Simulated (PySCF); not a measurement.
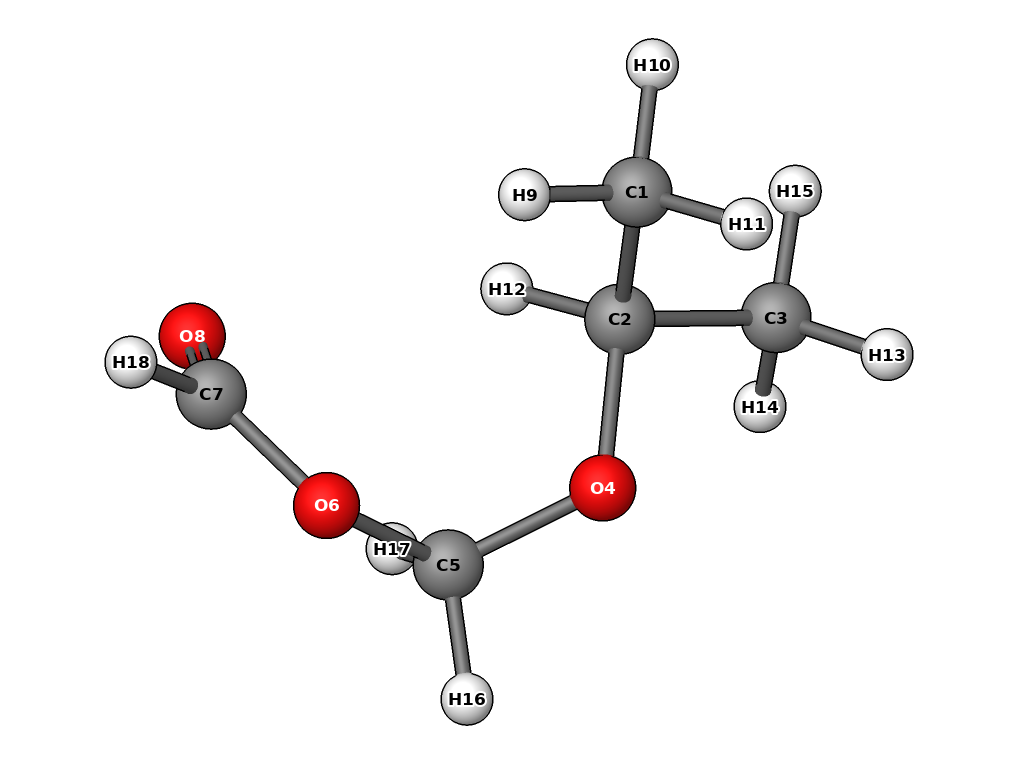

The questions are on isotropic NMR shieldings of the C atoms. Geometry: an image of a reaction path computed with GFN2-xTB, not a minimum. Properties computed with GIAO PBE0/pcSseg-1 NMR shielding, non-relativistic, gas phase (PySCF 2.14.0).

**Which C atom is the most shielded (lowest chemical shift)?**

C1 (161.4 ppm).

**Which C atom is the least shielded (highest chemical shift)?**

C7 (19.7 ppm).

**How wide is the range of C shifts?**

141.7 ppm.

List the isotropic NMR shieldings of the C atoms.

| atom | σ (ppm) |
| --- | --- |
| C1 | 161.4 |
| C2 | 107.7 |
| C3 | 161.1 |
| C5 | 97.2 |
| C7 | 19.7 |

The PBE0/pcSseg-1 NMR shielding run behind this (18 atoms in its input) took 20 s on one thread of Arm Neoverse V2, with a peak memory of 0.9 GiB. The host was shared with other jobs.
